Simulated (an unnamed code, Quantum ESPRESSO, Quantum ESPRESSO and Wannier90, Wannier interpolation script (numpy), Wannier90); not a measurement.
## free-standing square Nb monolayer, spacing 2.74 A: intrinsic Hall effects

Wanted: a Wannier model of free-standing square Nb monolayer, spacing 2.74 A with spin–orbit coupling, checked against the run, and its Hall response.

Main program and level: Quantum ESPRESSO and Wannier90; PBE, plane waves, spinors with spin–orbit coupling; Wannier interpolation.

## (1) Set-up

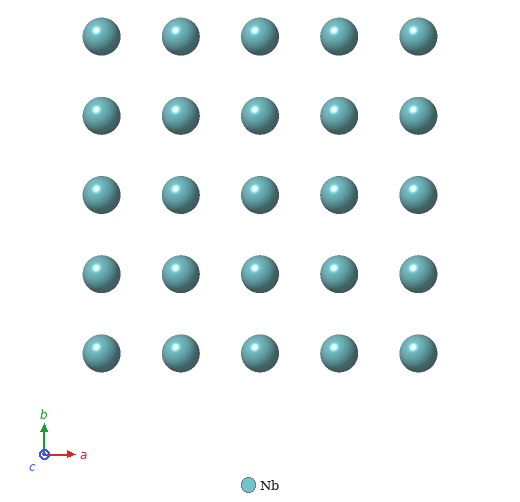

The cell as given, from above (niobium teal). 4×4×1 cells are drawn. Some periodic images of atoms are drawn too.

The cell holds 1 atom: 1 Nb. Cell: a = 2.740 Å, b = 2.740 Å, c = 14.000 Å, α = 90.0°, β = 90.0°, γ = 90.0°. model lattice. Vacuum lies along c.

As a file:

```cif
data_structure
_symmetry_space_group_name_H-M 'P 1'
_symmetry_Int_Tables_number 1
_cell_length_a 2.7400
_cell_length_b 2.7400
_cell_length_c 14.0000
_cell_angle_alpha 90.000
_cell_angle_beta 90.000
_cell_angle_gamma 90.000
_cell_volume 105.11
loop_
_atom_site_label
_atom_site_type_symbol
_atom_site_fract_x
_atom_site_fract_y
_atom_site_fract_z
_atom_site_occupancy
Nb1 Nb 0.00000 0.00000 0.50000 1
```

 

## (2) The state with spin–orbit coupling

Without spin–orbit coupling the anomalous Hall conductivity of a collinear magnet vanishes, so the run uses two-component states. It also sets the energy scale for the windows of the Wannier step. With the coupling on, the direction of the moments lowers the symmetry and decides which components may be finite.

Starting order: parallel moments, majority spin along (0.00, 0.00, 1.00).

File scf.in:

```
&control
  calculation = 'scf', prefix = 'w', outdir = './tmp', pseudo_dir = './pseudo'
/
&system
  ibrav = 0, nat = 1, ntyp = 1
  ecutwfc = 56
  occupations = 'smearing', smearing = 'fd', degauss = 0.003675
  nbnd = 29
  noncolin = .true., lspinorb = .true.
  starting_magnetization(1) = 0.115, angle1(1) = 0.0000, angle2(1) = 0.0000
/
&electrons
  conv_thr = 1e-09, mixing_beta = 0.4, mixing_mode = 'plain', electron_maxstep = 100
/
CELL_PARAMETERS angstrom
 2.74000000 0.00000000 0.00000000
 0.00000000 2.74000000 0.00000000
 0.00000000 0.00000000 14.00000000
ATOMIC_SPECIES
 Nb 1.0 Nb.upf
ATOMIC_POSITIONS crystal
 Nb 0.00000000 0.00000000 0.50000000
K_POINTS automatic
 6 6 1 0 0 0
```

Run with:

```sh
OMP_NUM_THREADS=1 mpirun -n 2 pw.x -nk 2 -in scf.in > scf.out
```

The program printed:

```text
[excerpt: banner, timings and solver notes left out]
Program PWSCF v.7.5 starts
     bravais-lattice index     =            0
     lattice parameter (alat)  =       5.1778  a.u.
     unit-cell volume          =     709.2931 (a.u.)^3
     number of atoms/cell      =            1
     number of atomic types    =            1
     number of electrons       =        13.00
     number of Kohn-Sham states=           29
     kinetic-energy cutoff     =      56.0000  Ry
     charge density cutoff     =     224.0000  Ry
     scf convergence threshold =      1.0E-09
     mixing beta               =       0.4000
     number of iterations used =            8  plain     mixing
     Exchange-correlation= PBE
                           (   1   4   3   4   0   0   0)
     Noncollinear calculation with spin-orbit
     celldm(1)=   5.177850  celldm(2)=   0.000000  celldm(3)=   0.000000
     celldm(4)=   0.000000  celldm(5)=   0.000000  celldm(6)=   0.000000
     crystal axes: (cart. coord. in units of alat)
               a(1) = (   1.000000   0.000000   0.000000 )
               a(2) = (   0.000000   1.000000   0.000000 )
               a(3) = (   0.000000   0.000000   5.109489 )
     reciprocal axes: (cart. coord. in units 2 pi/alat)
               b(1) = (  1.000000  0.000000  0.000000 )
               b(2) = (  0.000000  1.000000  0.000000 )
               b(3) = (  0.000000  0.000000  0.195714 )
     PseudoPot. # 1 for Nb read from file:
     ./pseudo/Nb.upf
     Pseudo is Norm-conserving + core correction, Zval = 13.0
     Generated using ONCVPSP code by D. R. Hamann
     atomic species   valence    mass     pseudopotential
     Nb               13.00     1.00000     Nb( 1.00)
     16 Sym. Ops., with inversion, found
   Cartesian axes
     site n.     atom                  positions (alat units)
         1        Nb     tau(   1) = (   0.0000000   0.0000000   2.5547445  )
     number of k points=    10  Fermi-Dirac smearing, width (Ry)=  0.0037
                       cart. coord. in units 2pi/alat
        k(    1) = (   0.0000000   0.0000000   0.0000000), wk =   0.0277778
        k(    2) = (   0.0000000   0.1666667   0.0000000), wk =   0.1111111
        k(    3) = (   0.0000000   0.3333333   0.0000000), wk =   0.1111111
        k(    4) = (   0.0000000  -0.5000000   0.0000000), wk =   0.0555556
        k(    5) = (   0.1666667   0.1666667   0.0000000), wk =   0.1111111
        k(    6) = (   0.1666667   0.3333333   0.0000000), wk =   0.2222222
        k(    7) = (   0.1666667  -0.5000000   0.0000000), wk =   0.1111111
        k(    8) = (   0.3333333   0.3333333   0.0000000), wk =   0.1111111
[... cut ...]
          k = 0.1667-0.5000 0.0000 (  5002 PWs)   bands (ev):
   -55.2471 -55.1293 -32.8920 -32.8856 -31.0188 -30.9708 -30.3721 -30.3417
    -2.0732  -1.8322  -1.0375  -0.9200  -0.8486  -0.7192   0.6708   1.1239
     1.4334   1.6530   3.8743   4.1196   6.2628   6.6962   7.8242   7.9953
     8.0824   8.2869   8.6320   8.8084   9.3936
          k = 0.3333 0.3333 0.0000 (  5041 PWs)   bands (ev):
   -55.2082 -55.0903 -32.8860 -32.8810 -30.9146 -30.8162 -30.7900 -30.6755
    -2.4469  -2.3346  -1.1333  -0.8883  -0.3134  -0.0973   0.7972   1.2398
     2.1017   2.2275   3.1184   3.3219   6.2478   6.6103   7.8104   7.9763
     9.4112   9.4382   9.5776   9.6473  10.2003
          k = 0.3333-0.5000 0.0000 (  5046 PWs)   bands (ev):
   -55.1673 -55.0493 -32.9749 -32.9592 -31.0573 -30.9897 -30.7550 -30.6609
    -3.0209  -2.9167  -1.4085  -1.1788  -0.3413  -0.1189   1.2421   1.6716
     2.8125   2.9708   5.8063   6.0962   8.0743   8.2468   8.3405   8.6884
     8.7191   9.0173  10.3918  10.5634  10.7783
          k =-0.5000-0.5000 0.0000 (  5072 PWs)   bands (ev):
   -55.1267 -55.0087 -33.0454 -33.0225 -31.1773 -31.0766 -30.8175 -30.6833
    -3.7486  -3.6474  -1.0415  -0.9793  -0.8207  -0.7569   1.6304   2.0662
     6.4363   6.5469   6.8196   7.1012   7.1638   7.4601   8.6198   8.9797
    10.1677  10.7116  11.3556  11.6862  12.0637
     the Fermi energy is    -0.4913 ev
!    total energy              =    -124.36062997 Ry
     estimated scf accuracy    <          6.2E-10 Ry
     smearing contrib. (-TS)   =      -0.00130486 Ry
     internal energy E=F+TS    =    -124.35932510 Ry
     The total energy is F=E-TS. E is the sum of the following terms:
     one-electron contribution =    -288.43081553 Ry
     hartree contribution      =     142.65703862 Ry
     xc contribution           =     -25.92453161 Ry
     ewald contribution        =      47.33898341 Ry
     total magnetization       =     0.00     0.00     0.42 Bohr mag/cell
     absolute magnetization    =     0.42 Bohr mag/cell
     convergence has been achieved in  13 iterations
     XML data file, charge density, pseudopotentials, collected wavefunctions
     Called by init_run:
     Called by electrons:
     Called by c_bands:
     Called by *egterg:
     Called by h_psi:
                                        0.00s GPU  (     285 calls)
     General routines
     Parallel routines
=------------------------------------------------------------------------------=
   JOB DONE.
=------------------------------------------------------------------------------=
=------------------------------------------------------------------------------=
   JOB DONE.
=------------------------------------------------------------------------------=
```

Elapsed: 22 s, on 2 MPI ranks of Arm Neoverse V2, shared host.

This step gave:

```
Fermi energy           : -0.4913 eV
magnetization          : 0, 0, 0.42 μB
absolute magnetization : 0.42 μB
```

Spin moment in the sphere by atom:

```
atom  x (μB)  y (μB)  z (μB)   size
 Nb1   0.000   0.000   0.173  0.173
```

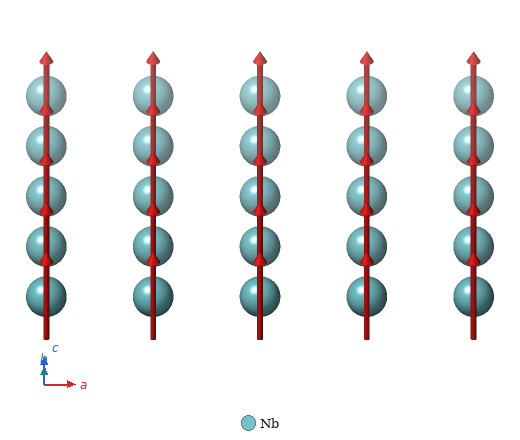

Spin moment in the sphere as arrows, the longest 0.173 μB. 4×4×1 cells are drawn. Some periodic images of atoms are drawn too.

The run ends ferromagnetic, in the typed pattern.

## (3) States along a path

A path that lies mostly off the mesh serves as the test of the interpolation.

File bands.in:

```
&control
  calculation = 'bands', prefix = 'w', outdir = './tmp', pseudo_dir = './pseudo', verbosity = 'low'
/
&system
  ibrav = 0, nat = 1, ntyp = 1
  ecutwfc = 56
  occupations = 'smearing', smearing = 'fd', degauss = 0.003675
  nbnd = 29
  noncolin = .true., lspinorb = .true.
  starting_magnetization(1) = 0.115, angle1(1) = 0.0000, angle2(1) = 0.0000
/
&electrons
  conv_thr = 1e-09, mixing_beta = 0.4, mixing_mode = 'plain', electron_maxstep = 100, diago_full_acc = .true.
/
CELL_PARAMETERS angstrom
 2.74000000 0.00000000 0.00000000
 0.00000000 2.74000000 0.00000000
 0.00000000 0.00000000 14.00000000
ATOMIC_SPECIES
 Nb 1.0 Nb.upf
ATOMIC_POSITIONS crystal
 Nb 0.00000000 0.00000000 0.50000000
K_POINTS crystal_b
4
 0.00000000 0.00000000 0.00000000 10
 0.00000000 0.50000000 0.00000000 10
 0.50000000 0.50000000 0.00000000 10
 0.00000000 0.00000000 0.00000000 10
```

Run with:

```sh
OMP_NUM_THREADS=1 mpirun -n 2 pw.x -nk 2 -in bands.in > bands.out
```

The program printed:

```text
[excerpt: banner, timings and solver notes left out]
[banner, memory and clock lines left out]
     bravais-lattice index     =            0
     lattice parameter (alat)  =       5.1778  a.u.
     unit-cell volume          =     709.2931 (a.u.)^3
     number of atoms/cell      =            1
     number of atomic types    =            1
     number of electrons       =        13.00
     number of Kohn-Sham states=           29
     kinetic-energy cutoff     =      56.0000  Ry
     charge density cutoff     =     224.0000  Ry
     Exchange-correlation= PBE
[...]
2.3770   2.5639   2.5734   2.7742   3.6243   3.7772   4.2277   4.3206
     4.6194   4.8236   5.4771   5.6172   8.1123
          k = 0.0000 0.0000 0.0000 (  5031 PWs)   bands (ev):
   -55.4525 -55.3349 -32.5583 -32.4876 -30.5199 -30.4784 -30.0057 -29.9057
    -4.5158  -4.3416  -2.8955  -2.7821  -1.5395  -1.1108  -0.0158   0.4048
     2.4634   2.5520   2.6573   2.7467   3.5291   3.6815   4.4255   4.4477
     4.5182   4.6493   5.3871   5.5274   7.9587
     XML data file, pseudopotentials, collected wavefunctions
                                        0.00s GPU  (     898 calls)
                                        0.00s GPU  (     898 calls)
```

Elapsed: 42 s, on 2 MPI ranks; 84 s of CPU time.

## (4) Non-self-consistent run

This interface needs every point of a uniform mesh, without symmetry, and many empty states for the outer window.

File nscf.in:

```
&control
  calculation = 'nscf', prefix = 'w', outdir = './tmp', pseudo_dir = './pseudo', verbosity = 'low'
/
&system
  ibrav = 0, nat = 1, ntyp = 1
  ecutwfc = 56
  occupations = 'smearing', smearing = 'fd', degauss = 0.003675
  nbnd = 89
  noncolin = .true., lspinorb = .true.
  starting_magnetization(1) = 0.115, angle1(1) = 0.0000, angle2(1) = 0.0000
  nosym = .true., noinv = .true.
/
&electrons
  conv_thr = 1e-09, mixing_beta = 0.4, mixing_mode = 'plain', electron_maxstep = 100, diago_full_acc = .true.
/
CELL_PARAMETERS angstrom
 2.74000000 0.00000000 0.00000000
 0.00000000 2.74000000 0.00000000
 0.00000000 0.00000000 14.00000000
ATOMIC_SPECIES
 Nb 1.0 Nb.upf
ATOMIC_POSITIONS crystal
 Nb 0.00000000 0.00000000 0.50000000
K_POINTS crystal
25
 0.0000000000 0.0000000000 0.0000000000 0.04000000
 0.0000000000 0.2000000000 0.0000000000 0.04000000
 0.0000000000 0.4000000000 0.0000000000 0.04000000
 ... (the rest of the uniform mesh)
```

Run with:

```sh
OMP_NUM_THREADS=1 mpirun -n 2 pw.x -nk 2 -in nscf.in > nscf.out
```

The program printed:

```text
[excerpt: banner, timings and solver notes left out]
[banner, memory and clock lines left out]
     bravais-lattice index     =            0
     lattice parameter (alat)  =       5.1778  a.u.
     unit-cell volume          =     709.2931 (a.u.)^3
     number of atoms/cell      =            1
     number of atomic types    =            1
     number of electrons       =        13.00
     number of Kohn-Sham states=           89
     kinetic-energy cutoff     =      56.0000  Ry
     charge density cutoff     =     224.0000  Ry
[...]
20.5047  20.7206  20.8382  21.0677  21.2448  21.3397  21.4194  21.5173
    21.5660  21.6979  23.1113  23.3240  23.6933  24.0068  24.4604  24.7544
    24.7776  24.9227  24.9564  25.2013  26.9392  27.0184  27.0974  27.1525
    27.2835  27.3633  28.3049  28.5181  28.5734  28.8507  29.1725  29.4457
    29.6408
     the Fermi energy is    -0.5416 ev
     (compare with:    -0.4913 eV, computed in scf)
     XML data file, pseudopotentials, collected wavefunctions
                                        0.00s GPU  (     747 calls)
                                        0.00s GPU  (     747 calls)
```

Run time: 2.8 min. Hardware: 2 MPI ranks.

## (5) Overlaps, projections and spin matrices

Overlaps between neighbouring points give spreads and the position operator; the spin matrices serve the spin current.

File pw2wan.in:

```
&inputpp
  outdir = './tmp', prefix = 'w', seedname = 'w'
  write_mmn = .true., write_amn = .true., write_spn = .true., spn_formatted = .true.
/
```

Run with:

```sh
OMP_NUM_THREADS=1 mpirun -n 2 pw2wannier90.x -in pw2wan.in > pw2wannier90.out
```

The program printed:

```text
[excerpt: banner, timings and solver notes left out]
[banner, memory and clock lines left out]
     Reading nscf_save data
     ./tmp/w.save/
     IMPORTANT: XC functional enforced from input :
     Exchange-correlation= PBE
                           (   1   4   3   4   0   0   0)
     Any further DFT definition will be discarded
     Please, verify this is what you really want
     Reading collected, re-writing distributed wavefunctions
      Spin CASE ( non-collinear )
  Wannier mode is: standalone
  -----------------
  *** Reading nnkp
  -----------------
[...]
0.000000    0.000000    2.554745  1  1  1    1.000000
[... cut ...]
  *** Compute  A projections
  Number of local k points =       25
  AMN calculated
  ---------------
  *** Compute  M
  ---------------
  Number of local k points =       25
  MMN calculated
  ------------------
  *** Compute  Spin
  ------------------
  Number of local k points =       25
  SPIN calculated
  *** Orbital terms are not computed
  *** SHC terms are not computed
  ----------------
  *** Write bands
  ----------------
  *** Plot info is not printed
  *** Parity info is not printed
  ------------
  *** Stop pp
  ------------
     Internal routines:
     Internal routines:
```

Elapsed: 21 s, on 2 MPI ranks; 42 s of CPU time.

## (6) Wannier90

The subspace is chosen for smoothness across the zone with the frozen states kept; with no localisation steps the functions are the projections of the trial orbitals on that subspace.

File w.win:

```
num_wann = 18
num_bands = 81
exclude_bands = 1-8
dis_win_max = 26.75
dis_froz_max = 2.51
dis_num_iter = 40
dis_conv_tol = 1e-7
dis_mix_ratio = 0.8
num_iter = 0
conv_tol = 1e-6
conv_window = 4
num_print_cycles = 50
guiding_centres = true
spinors = true
spn_formatted = true
write_u_matrices = true
begin projections
f=0.000000,0.000000,0.500000:s;p;d
end projections
begin unit_cell_cart
ang
 2.74000000 0.00000000 0.00000000
 0.00000000 2.74000000 0.00000000
 0.00000000 0.00000000 14.00000000
end unit_cell_cart
begin atoms_frac
Nb 0.00000000 0.00000000 0.50000000
end atoms_frac
mp_grid = 5 5 1
begin kpoints
 0.0000000000 0.0000000000 0.0000000000
 0.0000000000 0.2000000000 0.0000000000
 0.0000000000 0.4000000000 0.0000000000
 ... (the rest of the uniform mesh)
end kpoints
```

Run with:

```sh
OMP_NUM_THREADS=1 mpirun -n 2 wannier90.x w > wannier90.out
```

The program printed:

```text
[excerpt: banners, tables of k-points and intermediate centres left out]
                                    SYSTEM
                                    ------
                              Lattice Vectors (Ang)
                    a_1     2.740000   0.000000   0.000000
                    a_2     0.000000   2.740000   0.000000
                    a_3     0.000000   0.000000  14.000000
                   Unit Cell Volume:     105.10640  (Ang^3)
                        Reciprocal-Space Vectors (Ang^-1)
                    b_1     2.293133   0.000000   0.000000
                    b_2     0.000000   2.293133   0.000000
                    b_3     0.000000   0.000000   0.448799
 *----------------------------------------------------------------------------*
 |   Site       Fractional Coordinate          Cartesian Coordinate (Ang)     |
 +----------------------------------------------------------------------------+
 | nb   1   0.00000   0.00000   0.50000   |    0.00000   0.00000   7.00000    |
 *----------------------------------------------------------------------------*
                                ------------
                                K-POINT GRID
                                ------------
[... cut ...]
 Final State
  WF centre and spread    1  ( -0.000000, -0.000000,  7.000000 )     2.64872925
  WF centre and spread    2  (  0.000000,  0.000000,  7.000000 )     2.65196015
  WF centre and spread    3  (  0.000000, -0.000000,  7.000000 )     2.93187846
  WF centre and spread    4  ( -0.000000, -0.000000,  7.000000 )     2.93843849
  WF centre and spread    5  ( -0.000000, -0.000000,  7.000000 )     3.04618801
  WF centre and spread    6  ( -0.000000,  0.000000,  7.000000 )     3.05818358
  WF centre and spread    7  (  0.000000,  0.000000,  7.000000 )     3.04618801
  WF centre and spread    8  ( -0.000000,  0.000000,  7.000000 )     3.05818358
  WF centre and spread    9  ( -0.000000,  0.000000,  7.000000 )     1.33668521
  WF centre and spread   10  (  0.000000,  0.000000,  7.000000 )     1.34463790
  WF centre and spread   11  ( -0.000000, -0.000000,  7.000000 )     1.40361450
  WF centre and spread   12  ( -0.000000,  0.000000,  7.000000 )     1.38656854
  WF centre and spread   13  (  0.000000, -0.000000,  7.000000 )     1.40361450
  WF centre and spread   14  (  0.000000,  0.000000,  7.000000 )     1.38656854
  WF centre and spread   15  ( -0.000000,  0.000000,  7.000000 )     0.98839764
  WF centre and spread   16  (  0.000000,  0.000000,  7.000000 )     0.98597826
  WF centre and spread   17  (  0.000000,  0.000000,  7.000000 )     1.22296272
  WF centre and spread   18  ( -0.000000, -0.000000,  7.000000 )     1.21573070
  Sum of centres and spreads (  0.000000, -0.000000,126.000000 )    36.05450804
         Spreads (Ang^2)       Omega I      =    22.197746850
        ================       Omega D      =     0.000214852
                               Omega OD     =    13.856546339
    Final Spread (Ang^2)       Omega Total  =    36.054508041
 Writing checkpoint file w.chk... done
 *---------------------------------------------------------------------------*
 |                               PLOTTING                                    |
 *---------------------------------------------------------------------------*
 *===========================================================================*
 *===========================================================================*
 All done: wannier90 exiting
```

Wannier90's subspace iteration was stopped at its cap, which is common practice; the check of the interpolation is the first test of the model.

Numbers from this step:

* gauge-invariant spread: 22.20 Å²
* diagonal spread: 2.15e-4 Å²
* off-diagonal spread: 13.86 Å²
* total spread: 36.05 Å²

(Part 1 of 2 ends here.)

[Logs and program files are shortened in this print: banners, set-up blocks, solver, clock and traceback lines can be left out without a mark of their own.]

[Logs are printed without paths, hosts, clocks, repeated set-up lines and the standing remarks that a program may print on its own settings, such as how far it seeks lower states.]

[Hosts, paths, dates, database ids (printed as entryN), source tags and the programs' standing remarks are cut or masked in the printed files.]

[Where a cell is said to come from a database of computed structures, the database is the Materials Project.]

[Lattice constants of own cells that a recipe calls measured were typed without a cited source.]
